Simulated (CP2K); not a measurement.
# PM3 run of CH6OSSi (SMILES [SiH3]OCS)

Aim: the vertical electron affinity of CH6OSSi at PM3, from 2 runs. The job is set up through an ASE script.

The calculation is run with CP2K 2026.2.

3 further runs of the same task are left out: 3 set aside as unsound or not needed.

## 1. The system as given

CH6OSSi has 10 atoms, charge 0, and is taken as a singlet. SMILES: `[SiH3]OCS`. Geometry: relaxed at GFN2-xTB. This is one conformer, not always the lowest.

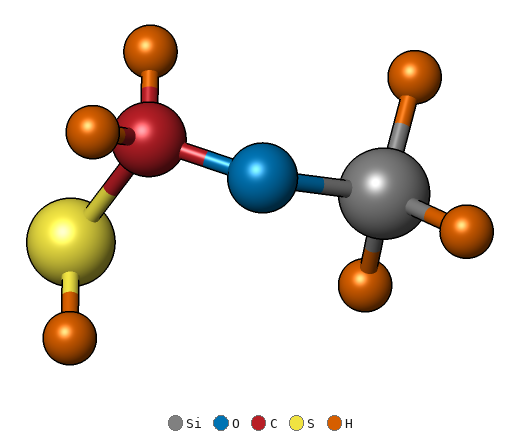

Viewed from a chosen angle; silicon grey, oxygen blue, carbon red, sulfur yellow, hydrogen orange.

## 2. Energy and forces at PM3

File molecule.xyz:

```xyz
10

Si    -0.006140     1.545100    -0.273430
O      0.705060     0.073560    -0.274550
C      0.430610    -1.021340     0.492950
S     -1.228450    -1.732960     0.181300
H      0.839860     2.159330    -1.281090
H      0.091040     2.143020     1.059590
H     -1.415080     1.451560    -0.652780
H      0.428530    -0.788790     1.562920
H      1.169830    -1.798860     0.283170
H     -1.015250    -2.030630    -1.098080
```

File cp2k_ase.py:

```python
import numpy as np
from ase.io import read
from ase.calculators.cp2k import CP2K

atoms = read("molecule.xyz")
atoms.set_cell([14.6, 16.2, 14.8])
atoms.center()
template = """
&FORCE_EVAL
    METHOD QUICKSTEP
    &DFT
        # Quickstep
        &QS
            METHOD PM3
            EPS_DEFAULT 1.0E-10
            &SE
                &COULOMB
                    CUTOFF [angstrom] 50
                    RC_RANGE [angstrom] 0
                &END COULOMB
                &EXCHANGE
                    CUTOFF [angstrom] 50
                    RC_RANGE [angstrom] 0
                &END EXCHANGE
            &END SE
        &END QS
        # isolated system
        &POISSON
            PERIODIC NONE
            POISSON_SOLVER ANALYTIC
        &END POISSON
        # SCF settings
        &SCF
            SCF_GUESS ATOMIC
            EPS_SCF 1.0E-07
            MAX_SCF 40
            &OT
                MINIMIZER DIIS
                PRECONDITIONER FULL_ALL
            &END OT
            &OUTER_SCF
                EPS_SCF 1.0E-07
                MAX_SCF 8
            &END OUTER_SCF
        &END SCF
        &PRINT
            &MOMENTS
                PERIODIC F
                REFERENCE COM
                MAX_MOMENT 1
            &END MOMENTS
            &MO_CUBES
                NLUMO 1
                NHOMO -1
                WRITE_CUBE F
            &END MO_CUBES
            &HIRSHFELD OFF
            &END HIRSHFELD
        &END PRINT
    &END DFT
    &SUBSYS
    &END SUBSYS
&END FORCE_EVAL
"""
calculator = CP2K(command="cp2k.psmp -s", label="run", inp=template, basis_set=None, basis_set_file=None, potential_file=None, pseudo_potential=None, xc=None, cutoff=None, max_scf=None, charge=None, uks=False,
            force_eval_method=None, print_level="LOW", poisson_solver=None, stress_tensor=False)
atoms.calc = calculator
print("E / eV:", round(atoms.get_potential_energy(), 6))
forces = atoms.get_forces()
print(np.array2string(forces, precision=5, suppress_small=True))
print("largest force / (eV/A): %.4f" % np.linalg.norm(forces, axis=1).max())
```

On the command line:

```bash
$ OMP_NUM_THREADS=1 python cp2k_ase.py
```

The log of the run:

```text
E / eV: -763.387361
[[-0.92142  0.99921  0.43862]
 [ 2.12068 -2.42593 -0.45536]
 [-0.77885  0.26883  0.34874]
 [-0.40434 -0.49258 -0.36708]
 [ 0.18468  0.74283 -0.44173]
 [ 0.02391  0.49389  0.37954]
 [-0.53925  0.25052 -0.23983]
 [ 0.1478   0.13093  0.35046]
 [ 0.50944  0.09913 -0.15529]
 [-0.34265 -0.06682  0.14192]]
largest force / (eV/A): 3.2542
```

run.out:

```text
CP2K| version string:                                       CP2K version 2026.2
 CP2K| Input file name                                                   run.inp

 GLOBAL| Basis set file name                                           BASIS_SET
 GLOBAL| Potential file name                                           POTENTIAL
 GLOBAL| Coordinate file name                                      __STD_INPUT__
 GLOBAL| Method name                                                        CP2K
 GLOBAL| Project name                                                        run
 GLOBAL| Run type                                                   ENERGY_FORCE
 GLOBAL| FFT library                                                       FFTW3
 GLOBAL| Diagonalization library                                       ScaLAPACK
 GLOBAL| Global print level                                                  LOW
 GLOBAL| Total number of message passing processes                             1
 GLOBAL| Number of threads for this process                                    1
 GLOBAL| CPU model name                                                  UNKNOWN

 GENERATE|  Preliminary Number of Bonds generated:                             0
 GENERATE|  Achieved consistency in connectivity generation.

 *** WARNING in qs_kind_types.F:2264 :: Information provided in the input ***
 *** file regarding BASIS for KIND <Si> will be ignored!                  ***

 *** WARNING in qs_kind_types.F:2264 :: Information provided in the input ***
 *** file regarding BASIS for KIND <O> will be ignored!                   ***

 *** WARNING in qs_kind_types.F:2264 :: Information provided in the input ***
 *** file regarding BASIS for KIND <C> will be ignored!                   ***

 *** WARNING in qs_kind_types.F:2264 :: Information provided in the input ***
 *** file regarding BASIS for KIND <S> will be ignored!                   ***

 *** WARNING in qs_kind_types.F:2264 :: Information provided in the input ***
 *** file regarding BASIS for KIND <H> will be ignored!                   ***

                                   2008 - 2015

 SEMIEMPIRICAL|                             Coulomb Integral cutoff/taper values
 SEMIEMPIRICAL| Cutoff [a.u.]                                             94.486
 SEMIEMPIRICAL| Taper  [a.u.]                                             94.486
 SEMIEMPIRICAL| Range  [a.u.]                                              0.000

 SEMIEMPIRICAL|                            Exchange Integral cutoff/taper values
 SEMIEMPIRICAL| Cutoff [a.u.]                                             94.486
 SEMIEMPIRICAL| Taper  [a.u.]                                             94.486
 SEMIEMPIRICAL| Range  [a.u.]                                              0.000

 TOTAL NUMBERS AND MAXIMUM NUMBERS

  Total number of            - Atomic kinds:                                   5
                             - Atoms:                                         10
                             - Shell sets:                                    14
                             - Shells:                                        14
                             - Primitive Cartesian functions:                 84
                             - Cartesian basis functions:                     22
                             - Spherical basis functions:                     22

  Maximum angular momentum of the orbital basis functions:                     1

 SCF PARAMETERS         Density guess:                                    ATOMIC
                        --------------------------------------------------------
                        max_scf:                                              40
                        max_scf_history:                                       0
                        max_diis:                                              4
                        --------------------------------------------------------
                        eps_scf:                                        1.00E-07
                        eps_scf_history:                                0.00E+00
                        eps_diis:                                       0.00E+00
                        eps_eigval:                                     1.00E-05
                        --------------------------------------------------------
                        level_shift [a.u.]:                             0.000000
                        --------------------------------------------------------
                        Outer loop SCF in use
                        No variables optimised in outer loop
                        eps_scf                                         1.00E-07
                        max_scf                                                8
                        No outer loop optimization
                        step_size                                       5.00E-01

 Extrapolation method: initial_guess

 Number of electrons:                                                         26
 Number of occupied orbitals:                                                 13
 Number of molecular orbitals:                                                13

 Number of orbital functions:                                                 22
 Number of independent orbital functions:                                     22

 SCF WAVEFUNCTION OPTIMIZATION

  ----------------------------------- OT ---------------------------------------
  Minimizer      : DIIS                : direct inversion
                                         in the iterative subspace
                                         using   7 DIIS vectors
                                         safer DIIS on
  Preconditioner : FULL_ALL            : diagonalization, state selective
  Precond_solver : DEFAULT
  stepsize       :    0.15000000                  energy_gap     :    0.08000000
  eps_taylor     :   0.10000E-15                  max_taylor     :             4
  ----------------------------------- OT ---------------------------------------

  Step     Update method      Time    Convergence         Total energy    Change
  ------------------------------------------------------------------------------
     1 OT DIIS     0.15E+00    0.0     0.30139286       -24.4146149899 -2.44E+01
     2 OT DIIS     0.15E+00    0.0     0.24294636       -26.4378502965 -2.02E+00
     3 OT DIIS     0.15E+00    0.0     0.17662777       -27.3412205275 -9.03E-01
     4 OT DIIS     0.15E+00    0.0     0.10571085       -27.6915015317 -3.50E-01
     5 OT DIIS     0.15E+00    0.0     0.14662445       -27.8062371780 -1.15E-01
     6 OT DIIS     0.15E+00    0.0     0.06610320       -27.9611053814 -1.55E-01
     7 OT DIIS     0.15E+00    0.0     0.04015052       -28.0156624441 -5.46E-02
     8 OT DIIS     0.15E+00    0.0     0.03284909       -28.0296258495 -1.40E-02
     9 OT DIIS     0.15E+00    0.0     0.02013519       -28.0398196819 -1.02E-02
    10 OT DIIS     0.15E+00    0.0     0.01087928       -28.0459549795 -6.14E-03
    11 OT DIIS     0.15E+00    0.0     0.00889703       -28.0490211616 -3.07E-03
    12 OT DIIS     0.15E+00    0.0     0.00493833       -28.0508378705 -1.82E-03
    13 OT DIIS     0.15E+00    0.0     0.00445137       -28.0519260050 -1.09E-03
    14 OT DIIS     0.15E+00    0.0     0.00480316       -28.0525424656 -6.16E-04
    15 OT DIIS     0.15E+00    0.0     0.00341566       -28.0528818429 -3.39E-04
    16 OT DIIS     0.15E+00    0.0     0.00280776       -28.0532757922 -3.94E-04
    17 OT DIIS     0.15E+00    0.0     0.00240912       -28.0534503244 -1.75E-04
    18 OT DIIS     0.15E+00    0.0     0.00162719       -28.0535672618 -1.17E-04
    19 OT DIIS     0.15E+00    0.0     0.00134254       -28.0536626651 -9.54E-05
    20 OT DIIS     0.15E+00    0.0     0.00105617       -28.0537154782 -5.28E-05
    21 OT DIIS     0.15E+00    0.0     0.00087707       -28.0537652865 -4.98E-05
    22 OT DIIS     0.15E+00    0.0     0.00091936       -28.0538010395 -3.58E-05
    23 OT DIIS     0.15E+00    0.0     0.00087131       -28.0538185787 -1.75E-05
    24 OT DIIS     0.15E+00    0.0     0.00066508       -28.0538396555 -2.11E-05
    25 OT DIIS     0.15E+00    0.0     0.00062460       -28.0538570544 -1.74E-05
    26 OT DIIS     0.15E+00    0.0     0.00055086       -28.0538690666 -1.20E-05
    27 OT DIIS     0.15E+00    0.0     0.00048529       -28.0538858952 -1.68E-05
    28 OT DIIS     0.15E+00    0.0     0.00042576       -28.0538955183 -9.62E-06
    29 OT DIIS     0.15E+00    0.0     0.00038090       -28.0539070277 -1.15E-05
    30 OT DIIS     0.15E+00    0.0     0.00037758       -28.0539172585 -1.02E-05
    31 OT DIIS     0.15E+00    0.0     0.00039475       -28.0539222380 -4.98E-06
    32 OT DIIS     0.15E+00    0.0     0.00033471       -28.0539309721 -8.73E-06
    33 OT DIIS     0.15E+00    0.0     0.00032113       -28.0539402072 -9.24E-06
    34 OT DIIS     0.15E+00    0.0     0.00029986       -28.0539448315 -4.62E-06
    35 OT DIIS     0.15E+00    0.0     0.00026140       -28.0539532813 -8.45E-06
    36 OT DIIS     0.15E+00    0.0     0.00023038       -28.0539580695 -4.79E-06
    37 OT DIIS     0.15E+00    0.0     0.00019113       -28.0539630278 -4.96E-06
    38 OT DIIS     0.15E+00    0.0     0.00018938       -28.0539667096 -3.68E-06
    39 OT DIIS     0.15E+00    0.0     0.00024221       -28.0539673831 -6.74E-07
    40 OT DIIS     0.15E+00    0.0     0.00013724       -28.0539689647 -1.58E-06

  Leaving inner SCF loop after reaching    40 steps.

  Core-core repulsion energy [eV]:                           1542.98397148555523
  Core Hamiltonian energy [eV]:                             -1176.43926795059042
  Two-electron integral energy [eV]:                        -2259.86404346553263
  Electronic energy [eV]:                                   -2306.37128968335674

  Total energy [eV]:                                         -763.38731819780139

  Atomic reference energy [eV]:                               761.38296612601118
  Heat of formation [kcal/mol]:                               -46.22146048560121

  outer SCF iter =    1 RMS gradient =   0.14E-03 energy =        -28.0539689647

  ----------------------------------- OT ---------------------------------------
  Minimizer      : DIIS                : direct inversion
                                         in the iterative subspace
                                         using   7 DIIS vectors
                                         safer DIIS on
  Preconditioner : FULL_ALL            : diagonalization, state selective
  Precond_solver : DEFAULT
  stepsize       :    0.15000000                  energy_gap     :    0.08000000
  eps_taylor     :   0.10000E-15                  max_taylor     :             4
  ----------------------------------- OT ---------------------------------------

  Step     Update method      Time    Convergence         Total energy    Change
  ------------------------------------------------------------------------------
     1 OT DIIS     0.15E+00    0.0     0.00013018       -28.0539695660 -6.01E-07
     2 OT DIIS     0.15E+00    0.0     0.00008076       -28.0539701535 -5.87E-07
     3 OT DIIS     0.15E+00    0.0     0.00001633       -28.0539705329 -3.79E-07
     4 OT DIIS     0.15E+00    0.0     0.00000476       -28.0539705514 -1.85E-08
     5 OT DIIS     0.15E+00    0.0     0.00000155       -28.0539705532 -1.83E-09
     6 OT DIIS     0.15E+00    0.0     0.00000042       -28.0539705534 -1.99E-10
     7 OT DIIS     0.15E+00    0.0     0.00000011       -28.0539705534 -1.25E-11
     8 OT DIIS     0.15E+00    0.0     0.00000005       -28.0539705534 -8.24E-13

  *** SCF run converged in     8 steps ***

  Core-core repulsion energy [eV]:                           1542.98397148555523
  Core Hamiltonian energy [eV]:                             -1176.42635930628830
  Two-electron integral energy [eV]:                        -2259.88994721753443
  Electronic energy [eV]:                                   -2306.37133291505552

  Total energy [eV]:                                         -763.38736142950029

  Atomic reference energy [eV]:                               761.38296612601118
  Heat of formation [kcal/mol]:                               -46.22245743234048

  outer SCF iter =    2 RMS gradient =   0.51E-07 energy =        -28.0539705534
  outer SCF loop converged in   2 iterations or   48 steps

 SE_DIPOLE| Dipole type                                             non-periodic
 SE_DIPOLE| Moment [a.u.]          -0.41428395      -0.44633741       0.12800294
 SE_DIPOLE| Moment [Debye]         -1.05300467      -1.13447642       0.32535098
 SE_DIPOLE| Derivative [a.u.]       0.00000000       0.00000000       0.00000000

 *** WARNING in qs_scf_post_se.F:140 :: Printing of MO cube files not ***
 *** implemented for Semi-Empirical method.                           ***

 ENERGY| Total FORCE_EVAL ( QS ) energy [hartree]            -28.053970553415056

 -------------------------------------------------------------------------------
 -                                                                             -
 -                                T I M I N G                                  -
 -                                                                             -
 -------------------------------------------------------------------------------
 SUBROUTINE                       CALLS  ASD         SELF TIME        TOTAL TIME
                                MAXIMUM       AVERAGE  MAXIMUM  AVERAGE  MAXIMUM
 CP2K                                 1  1.0    0.042    0.042    0.474    0.474
 qs_forces                            1  2.0    0.000    0.000    0.419    0.419
 qs_energies                          1  3.0    0.000    0.000    0.416    0.416
 scf_env_do_scf                       1  4.0    0.000    0.000    0.413    0.413
 scf_env_do_scf_inner_loop           48  5.0    0.003    0.003    0.402    0.402
 qs_scf_new_mos                      48  6.0    0.000    0.000    0.364    0.364
 qs_scf_loop_do_ot                   48  7.0    0.000    0.000    0.363    0.363
 ot_scf_mini                         48  8.0    0.000    0.000    0.346    0.346
 dbcsr_multiply_generic            1039 11.3    0.020    0.020    0.318    0.318
 ot_mini                             48  9.0    0.000    0.000    0.240    0.240
 qs_ot_get_derivative                48 10.0    0.000    0.000    0.185    0.185
 make_m2s                          2078 12.3    0.009    0.009    0.126    0.126
 qs_ot_get_derivative_diag           39 11.0    0.001    0.001    0.121    0.121
 multiply_cannon                   1039 12.3    0.057    0.057    0.095    0.095
 qs_ot_get_p                         50  8.9    0.000    0.000    0.077    0.077
 -------------------------------------------------------------------------------

 -------------------------------------------------------------------------------
```

Wall time 1.4 s (1 thread of Arm Neoverse V1, shared host).

(Continued in part 2 of 2.)
